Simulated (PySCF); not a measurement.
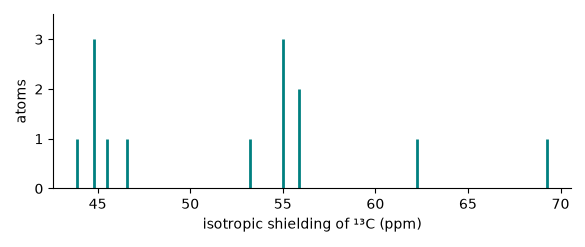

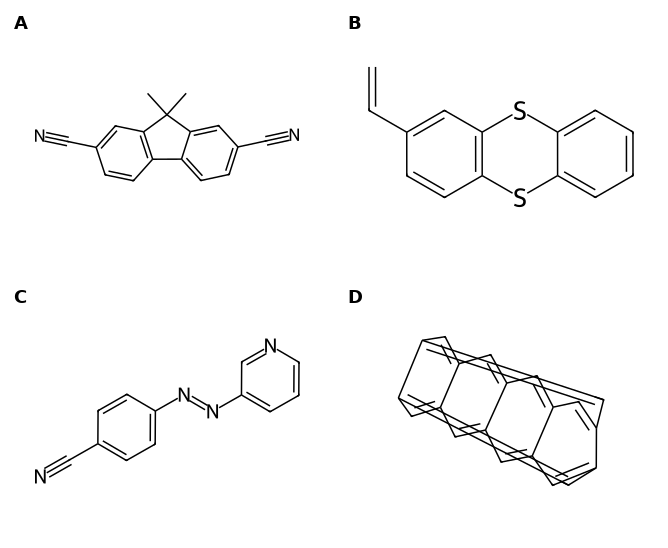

The sticks are computed shieldings of one of the molecules, for one fixed geometry (GFN2-xTB) with near-equal lines merged to their mean. Low shielding means a high chemical shift. Method: GIAO B97-D/pcSseg-1 NMR shielding, non-relativistic, gas phase (PySCF 2.14.0).

Question: Match the spectrum to a structure.

Answer: B, `C=Cc1ccc2c(c1)Sc1ccccc1S2`. Its 14 C atoms give lines at 43.9, 44.8 (3 atoms), 45.5, 46.6, 53.2, 55.0 (3 atoms), 55.9 (2 atoms), 62.2, 69.3 ppm.

Time and hardware: 4 timed runs behind this (B97-D/pcSseg-1 NMR shielding; inputs of 24 to 31 atoms) took 33 to 92 s of wall time each, on one thread of Arm Neoverse N1. The hosts were shared with other jobs, which can slow a run.
